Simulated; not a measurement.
# Dielectric response of LiF (001) films, part 5 of 5

Wanted: ε of rocksalt LiF (001) by finite fields on slabs, and the band edges against the vacuum where run.

Plane-wave DFT, PBEsol, built-in PAW (set soft_1); PAW set soft_1 (the session's first sound run).

So far, gap on the k-mesh (eV): step 2 (relaxation, 6 atoms, units 3) 6.94; step 21 (atoms held, 16 atoms, units 8, field 0.05 V/Å) 6.56; step 22 (atoms held, 16 atoms, units 8, field -0.05 V/Å) 6.56; step 24 (relaxing in the field, 16 atoms, units 8, field 0.05 V/Å) 6.85; step 25 (field on, atoms free, 16 atoms, units 8, field -0.05 V/Å) 6.85.

## (29) Varying the input: hamiltonian.xc = "rpbe"

This step: plane-wave DFT, PBEsol, built-in PAW (set soft_1), but for the change named below.

System of this step: LiF (001), 3 units. The cell holds 6 atoms: 3 Li and 3 F. Its edges and angles: a = 2.850 Å, b = 2.850 Å, c = 22.030 Å, α = 90.0°, β = 90.0°, γ = 90.0°. It derives from LiF (rocksalt LiF). Vacuum lies along c.

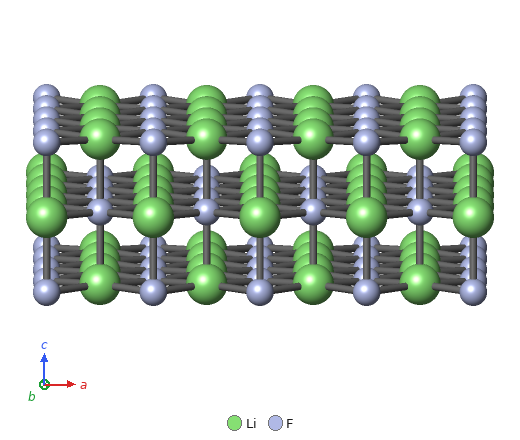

The cell of this step (lithium green, fluorine light blue). 4×4×1 cells are drawn. Some periodic images of atoms are drawn too.

A run with a changed input: it repeats the earlier run at 0.05 V/Å, 3 units with hamiltonian.xc from pbesol to rpbe.

input.yaml

```yaml
crystal:
  lattice:
    - [2.84964033, 0.0, 0.0]
    - [0.0, 2.84964033, 0.0]
    - [0.0, 0.0, 22.03]
  atoms:
    - { symbol: Li, position: [0.5, 0.5, 0.4115024626] }
    - { symbol: F, position: [0.0, 0.0, 0.4086632232] }
    - { symbol: Li, position: [0.0, 0.0, 0.5000000008] }
    - { symbol: F, position: [0.5, 0.5, 0.4999999987] }
    - { symbol: Li, position: [0.5, 0.5, 0.5884975398] }
    - { symbol: F, position: [0.0, 0.0, 0.5913367749] }
kpoints:
  mp_grid: { grid: [10, 10, 1] }
hamiltonian:
  xc: rpbe
  pseudopotentials: { kind: paw, paw: { folder: soft_1 } }
scf:
  occupations: { method: fixed }
  convergence: { dr2_threshold: 1.0e-10 }
efield:
  axis: 3
  dipole_correction: true
  ramp_position: 0.97
  ramp_width: 0.06
  amplitude: 0.05
output:
  write_potential: true
  write_density: true
  volumetric_format: npy
```

Started as:

```
$ dft run input.yaml --threads 4 --pin off --max-ram 8192MiB --backend cpu --events-out ev --progress --plain --runs-dir out
```

Numbers of over 12 decimals in the logs are rounded to 6 here.

Output:

```text
[...]
Crystal: 6 atoms, lattice volume = 178.894 Å³
Basis set: ecut = 420 eV, 3509 PW (Γ)
Bands: 21, of which v1, the nominal top of the filled ones, is band 15 counted from 1 (14 counted from 0)
Symmetry: 8 space group operations
k-points: 21 of 100
[...]
SCF iter   1: F=—  HF=-3059.181101 eV  |F-HF|=—  |Δ(HF+E_count)|=         —  Δρ=6.26e-2  dr2=7.46e0  ethr=3.10e-3  p=0.016 e·Å  D=1.64e-2 V/Å  ΔV_dip=-0.36 eV  dr2_dipole=1.20e-4  V_vac-E_F(+/−)=15.77/15.13 eV  ⟨swp⟩=5.5  Hψ=2024  notcnv=0  defer=81
[...]
SCF iter  12: F=-3056.520198 eV  HF=-3056.520198 eV  |F-HF|=2.82e-11  |Δ(HF+E_count)|=  5.48e-10  Δρ=1.36e-7  dr2=1.50e-11  ethr=1.00e-12  p=0.008 e·Å  D=7.74e-3 V/Å  ΔV_dip=-0.17 eV  dr2_dipole=1.09e-16  V_vac-E_F(+/−)=7.85/7.01 eV  ⟨swp⟩=9.5  Hψ=2398  notcnv=0
SCF 1 converged in 12 iterations: F = -3056.520198 eV  dr2 = 1.50e-11
[...]
SCF converged after 12 iterations
[...]
Free energy (F): -3056.520198 eV
[...]
Internal energy: -3056.520198 eV  (E = F + TS)
E sigma→0 (E₀):  -3056.520198 eV
Fermi energy:    -5.056327 eV
Dipole field:    D = 0.007744 V/Å  (p = 0.007655 e·Å, saw-weighted, corrected)
Work function:   not extracted (applied field tilts the vacuum); planar V_es + V_field profile in the machine report
[...]
--- Band table (eV; the first three rows and the last of 21) ---
  k-point 0: bands = [... 11 lower, -5.3884, -5.3884, -5.1790, -5.1790, 1.4238, 1.7095, 2.4926, 3.3397, ... 2 higher]
  k-point 1: bands = [... 11 lower, -5.3634, -5.3450, -5.2866, -5.1669, 1.6023, 1.8858, 2.6776, 3.5191, ... 2 higher]
  k-point 2: bands = [... 11 lower, -5.6040, -5.3050, -5.2982, -5.1367, 2.1264, 2.4050, 3.2290, 4.0536, ... 2 higher]
  k-point 20: bands = [... 11 lower, -6.3599, -6.3048, -5.5711, -5.4278, 9.0651, 9.2506, 9.7788, 9.7788, ... 2 higher]
```

The job ended after 2.6 s (4 threads of Arm Neoverse V2, shared host; peak memory 0.38 GiB; 9.8 s of CPU time).

This step gave:

| Property | Result |
| --- | --- |
| gap on the k-mesh | 6.480 eV |
| dipole along the normal | 0.007655 e·Å |

| quantity | this run | earlier run | difference |
| --- | --- | --- | --- |
| dipole along the normal (e·Å) | 0.007655 | 0.007759 | -1.0e-4 |
| gap on the k-mesh (eV) | 6.480 | 6.786 | -0.31 |

What moves beyond 0.01 in its unit (for the dipole 0.5 % and 5e-5 e·Å): gap on the k-mesh (-0.306 eV) and dipole along the normal (-0.000104 e·Å).

## (30) A changed input

Another changed input: it repeats the earlier run at 0.05 V/Å, 3 units with kpoints.mp_grid.shift to [0.5, 0.5, 0.0], magnetization to spin_polarized: true, scf.occupations.method from fixed to cold and scf.occupations.width to 0.005.

input.yaml

```yaml
crystal:
  lattice:
    - [2.84964033, 0.0, 0.0]
    - [0.0, 2.84964033, 0.0]
    - [0.0, 0.0, 22.03]
  atoms:
    - { symbol: Li, position: [0.5, 0.5, 0.4115024626], spin: 0.2 }
    - { symbol: F, position: [0.0, 0.0, 0.4086632232], spin: 0.2 }
    - { symbol: Li, position: [0.0, 0.0, 0.5000000008], spin: 0.2 }
    - { symbol: F, position: [0.5, 0.5, 0.4999999987], spin: 0.2 }
    - { symbol: Li, position: [0.5, 0.5, 0.5884975398], spin: 0.2 }
    - { symbol: F, position: [0.0, 0.0, 0.5913367749], spin: 0.2 }
kpoints:
  mp_grid: { grid: [10, 10, 1], shift: [0.5, 0.5, 0.0] }
hamiltonian:
  xc: pbesol
  pseudopotentials: { kind: paw, paw: { folder: soft_1 }, xc_functional: pbe }
scf:
  occupations: { method: cold, width: 0.005 }
  convergence: { dr2_threshold: 1.0e-10 }
efield:
  axis: 3
  dipole_correction: true
  ramp_position: 0.97
  ramp_width: 0.06
  amplitude: 0.05
output:
  write_potential: true
  write_density: true
  volumetric_format: npy
magnetization:
  spin_polarized: true
```

Output:

```text
[...]
Crystal: 6 atoms, lattice volume = 178.894 Å³
Basis set: ecut = 420 eV, 3509 PW (Γ)
Bands: 22, of which v1, the nominal top of the filled ones, is band 15 counted from 1 (14 counted from 0)
Symmetry: 8 space group operations
k-points: 15 of 100
[...]
Starting moments: Σ|m| = 1.2 μB on 6 of 6 sites
[...]
SCF iter   1: F=—  HF=-3021.393111 eV  |F-HF|=—  |Δ(HF+E_count)|=         —  Δρ=3.84e-2 (↑2.39e-2 ↓3.84e-2)  dr2=6.42e0  dr2_m=3.86e-1  M=0.000 μB ∫|m|=0.068 μB  β_m=0.30  ethr=3.10e-3  p=0.016 e·Å  D=1.64e-2 V/Å  ΔV_dip=-0.36 eV  dr2_dipole=1.21e-4  V_vac-E_F(+/−)=10.66/10.02 eV  ⟨swp⟩=10.5  Hψ=4616  notcnv=0
[...]
SCF iter   7: F=—  HF=-3019.309374 eV  |F-HF|=—  |Δ(HF+E_count)|=   2.52e-3  S|Δr|=    0.00e0  Δρ=2.06e-3 (↑1.94e-3 ↓2.06e-3)  dr2=3.82e-5  dr2_m=6.54e-3  M=0.000 μB ∫|m|=0.015 μB  β_m=0.30  ethr=3.00e-7  p=0.008 e·Å  D=7.85e-3 V/Å  ΔV_dip=-0.17 eV  dr2_dipole=9.68e-15  V_vac-E_F(+/−)=4.60/3.77 eV  ⟨swp⟩=3.8  Hψ=1446  notcnv=0  defer=57
[...]
spin-set hold released at iteration 7 (site moments contracting): the magnetisation degrees of freedom join the quasi-Newton model from the next iteration; the mixer history was flushed
SCF iter   8: F=—  HF=-3019.310604 eV  |F-HF|=—  |Δ(HF+E_count)|=   1.23e-3  S|Δr|=    0.00e0  Δρ=1.44e-3 (↑1.43e-3 ↓1.44e-3)  dr2=1.46e-6  dr2_m=3.36e-3  M=0.000 μB ∫|m|=0.011 μB  β_m=0.30  ethr=1.27e-7  p=0.008 e·Å  D=7.85e-3 V/Å  ΔV_dip=-0.17 eV  dr2_dipole=8.56e-12  V_vac-E_F(+/−)=4.60/3.77 eV  ⟨swp⟩=2.2  Hψ=1160  notcnv=0  defer=55  κ⁻¹=1.0e0(r=1)
[...]
SCF iter  15: F=-3019.311895 eV  HF=-3019.311895 eV  |F-HF|=4.82e-11  |Δ(HF+E_count)|=  3.84e-10  S|Δr|=    0.00e0  Δρ=9.31e-8 (↑8.01e-8 ↓9.31e-8)  dr2=1.20e-11  dr2_m=5.14e-12  M=0.000 μB ∫|m|=0.000 μB  ethr=1.00e-12  p=0.008 e·Å  D=7.85e-3 V/Å  ΔV_dip=-0.17 eV  dr2_dipole=2.21e-15  V_vac-E_F(+/−)=4.60/3.77 eV  ⟨swp⟩=1.0  Hψ=1831  notcnv=0
SCF 1 converged in 15 iterations: F = -3019.311895 eV  dr2 = 1.20e-11
[...]
WARN: the starting moments were not kept: the SCF closed with an absolute magnetisation of 1.1e-6 μB, where they sum to 1.2 μB in size (6 sites). That is at most 0.1 of that sum. Measured as dr2_m measures the in/out step, that magnetisation stands 2.6e-13 eV from none, at or under the dr2_threshold of 1.0e-10 eV: it is no larger than a step whose dr2_m would equal this threshold. The system may hold no moment; this  [...]
[...]
this state was not tested for a lower state beside it, because cold or Methfessel-Paxton smearing, or corrected tetrahedra, fill the levels in a way that the test cannot read (fill_not_monotonic; see scf.lower_state_search)
SCF converged after 15 iterations
Magnetization: 0.0000 μB (15.0000 up, 15.0000 down)
Absolute magnetization: 0.0000 μB (∫|ρ↑−ρ↓|, with the PAW one-centre terms)
[...]
Per-site moments (μB) at R_I (Å): [(6.6115966199730885e-9, 0.804210), (4.980853453131077e-8, 0.830012), (1.0427035983118079e-8, 0.830012), (-9.375441384164198e-8, 0.804210), (6.651652590221491e-9, 0.804210), (5.084352242865725e-8, 0.830012)]
Free energy (F): -3019.311895 eV
[...]
Internal energy: -3019.311895 eV  (E = F + TS)
E sigma→0 (E₀):  -3019.311895 eV
Fermi energy:    -1.838713 eV
Step filling:    the computed levels leave a gap of 6.9248 eV = 1385.0 smearing widths at the electron count; against every level under it full and every level over it empty, smearing changes F+E_penalty+E_count by +0.00e0 meV and its σ→0 estimate by +0.00e0 meV
Dipole field:    D = 0.007848 V/Å  (p = 0.007759 e·Å, saw-weighted, corrected)
Work function:   not extracted (applied field tilts the vacuum); planar V_es + V_field profile in the machine report
[...]
--- Band table (eV; the first three rows and the last of 30) ---
  k-point 0 ↑: bands = [... 11 lower, -5.6382, -5.4938, -5.4122, -5.4076, 1.6201, 1.9054, 2.5581, 3.3939, ... 3 higher]
  k-point 1 ↑: bands = [... 11 lower, -5.6883, -5.6294, -5.4374, -5.3854, 1.9761, 2.2555, 2.9279, 3.7491, ... 3 higher]
  k-point 2 ↑: bands = [... 11 lower, -5.7669, -5.5993, -5.4515, -5.3565, 2.6628, 2.9338, 3.6589, 4.4484, ... 3 higher]
  k-point 14 ↓: bands = [... 11 lower, -6.5664, -6.4853, -5.7919, -5.6268, 8.2493, 8.4569, 8.9245, 9.1950, ... 3 higher]
```

The job ended after 5 s (4 threads; peak memory 0.44 GiB; 19 s of CPU time).

Numbers from this step:

```
gap on the k-mesh       : 6.925 eV
dipole along the normal : 0.007759 e·Å
```

| quantity | this run | earlier run | difference |
| --- | --- | --- | --- |
| dipole along the normal (e·Å) | 0.007759 | 0.007759 | 1.3e-7 |
| gap on the k-mesh (eV) | 6.925 | 6.786 | 0.14 |

What moves beyond 0.01 in its unit (for the dipole 0.5 % and 5e-5 e·Å): gap on the k-mesh (+0.139 eV).

## (31) Summary of results

```yaml
electronic_eps_from_the_thickness_series: 2.08
static_eps_from_the_thickness_series: 8.61
local_electronic_eps_middle_of_8_units: 2.08
```

The films give an electronic ε of 2.08 and a static ε of 8.61. The slope of the series and the field inside the thickest film give 2.08 and 2.08, in agreement. Ions raise ε from 2.08 to 8.61. The in-plane lattice constants are held at typed bulk values. Semilocal functionals tend to overestimate the electronic ε a little.

[Logs are printed without paths, hosts, clocks, repeated set-up lines and the standing remarks that a program may print on its own settings, such as how far it seeks lower states.]

[Hosts, paths, dates, database ids (printed as entryN), source tags and the programs' standing remarks are cut or masked in the printed files.]

[Maps of the electrostatic potential energy from the program leave out the sawtooth potential of an applied field or a dipole correction, so their vacuum need not be flat; planar profiles and work functions include it.]
